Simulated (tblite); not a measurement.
```xyz
19
charge 0, multiplicity 1
C     3.5363   -0.1972   -0.5475
C     2.4411    0.3891   -0.0976
Si    0.7011   -0.0724   -0.6479
N    -0.2781    1.3510   -0.5882
Si   -1.9893    1.4204   -0.3935
N    -2.5007   -0.1817   -0.0064
Si   -1.6451   -1.3909    0.8785
N     0.0226   -1.1888    0.4858
H     3.4898   -0.9851   -1.2818
H     4.5280    0.0733   -0.2153
H     2.5490    1.1779    0.6376
H     0.7060   -0.6569   -2.0018
H     0.1724    2.2221   -0.8082
H    -2.2788    2.3847    0.6798
H    -2.6764    1.7888   -1.6400
H    -3.4877   -0.3444   -0.1036
H    -1.7986   -1.2406    2.3348
H    -2.1566   -2.6904    0.4206
H     0.6552   -1.8496    0.9026
```

Describe the molecule in this file.

The molecule is C₂H₁₁N₃Si₃. Its SMILES string is `C=C[SiH]1N[SiH2]N[SiH2]N1`. Independent rings (smallest set): 1 of 6 members. Among its groups: alkene, Si–H bond, Si–N bond. This geometry has C1 symmetry. Coordination: 2 C trigonal planar; 3 Si tetrahedral; 3 N trigonal planar.

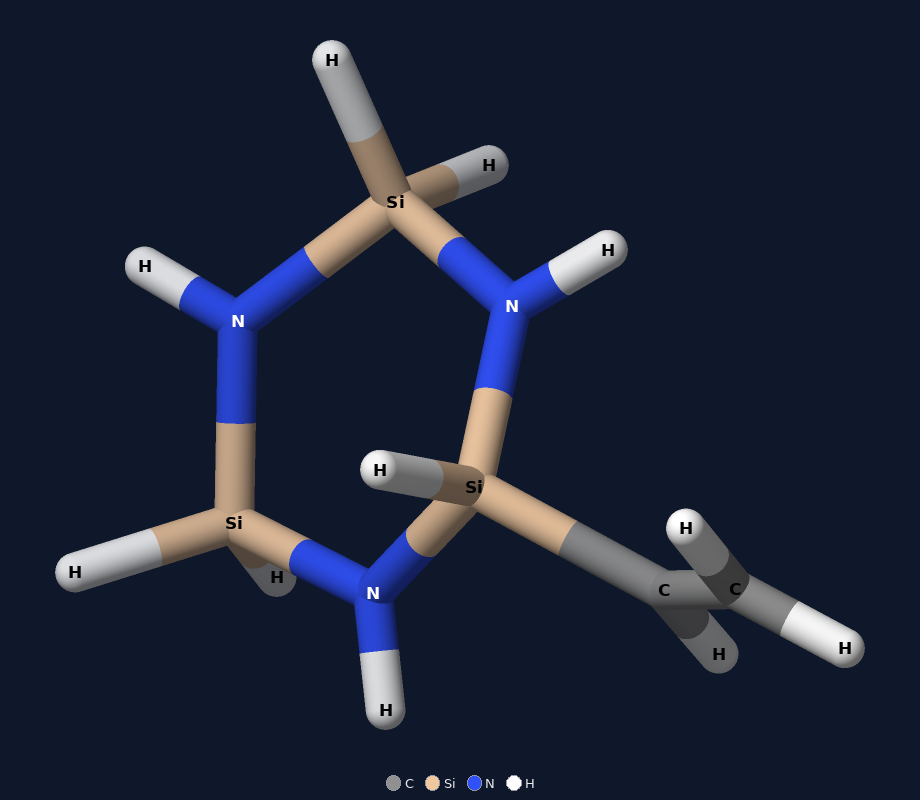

Figure made from data computed with tblite.

The GFN2-xTB harmonic vibrations run behind this (19 atoms in its input) needed 0.81 s (wall time) on one thread of Arm Neoverse V2, with a peak memory of 0.18 GiB. The host was shared with other jobs, which can slow a run.
